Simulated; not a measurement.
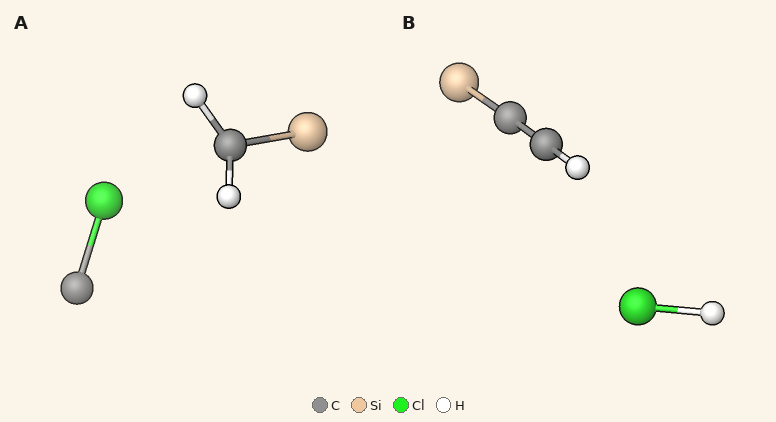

2 stationary structures of one formula. Charge +1, singlet. Geometries: PBE0-D4/def2-TZVP. Electronic energies: PBE-D4/def2-TZVPP, without zero-point energy. No frequency run is at hand to confirm each as a minimum.

Rank them by energy, lowest first.

B is lowest (C1); A lies 81.8 kcal/mol above it (C1).

Give E(B) − E(A) in kcal/mol at these levels too: PBE0-D4/def2-TZVPP; RHF-CCSD(T) (frozen core)/def2-TZVPP; r2SCAN-D4/def2-TZVPP; B3LYP-D4/def2-TZVPP; PBE-D4/def2-TZVPP; ωB97M-V/def2-TZVPP; PBE0-D4/def2-TZVP.

```csv
level,E(B) − E(A) (kcal/mol)
PBE0-D4/def2-TZVPP,−89.9
RHF-CCSD(T) (frozen core)/def2-TZVPP,−94.0
r2SCAN-D4/def2-TZVPP,−86.0
B3LYP-D4/def2-TZVPP,−90.9
PBE-D4/def2-TZVPP,−81.8
ωB97M-V/def2-TZVPP,−95.9
PBE0-D4/def2-TZVP,−89.6
```

Run times: 14 timed runs behind this (inputs of 6 atoms) needed 1.4 to 37 s of wall time each (median 4.3 s), on 2 threads of Arm Neoverse V2. The hosts were shared, so the times are rough. The program was a development build.
